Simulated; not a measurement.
# Layer-resolved density of states of H/Ni(100)

The density of states of H/Ni(100), projected onto the atoms of each layer (PBE, 6 × 6 k-points in the plane). Symbols along the top name the layers, the dashed line is the Fermi level. The brightest or darkest 1 % of values share one colour.

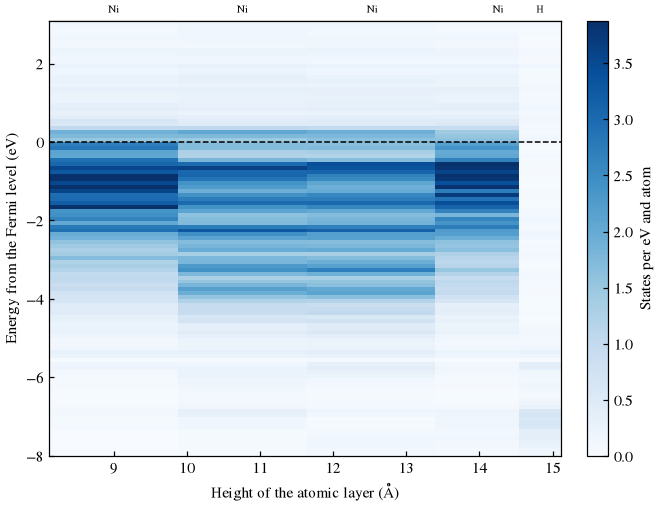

Within 1 eV of the Fermi level the Ni layers at 9.0 and 14.3 Å have the most states, 2.03 per eV and atom, and the H layer at 14.8 Å (one atom a cell, where full layers have four) the fewest, 0.08. There is one H atom to 24.8 Å² of surface. H sits on the upper face alone, in hollows; whether it would rather sit elsewhere isn't told here. The lower face is bare. Only some of the empty bands were computed, so the map stops below the last of them and may lack states near its top.

Run time: 6.1 min on 4 threads of Arm Neoverse V1, shared host (relaxation of atoms and DOS, PBE, spin-polarised, Ni16H, 17 atoms, k-mesh 6×6×1, cutoff 420 eV).
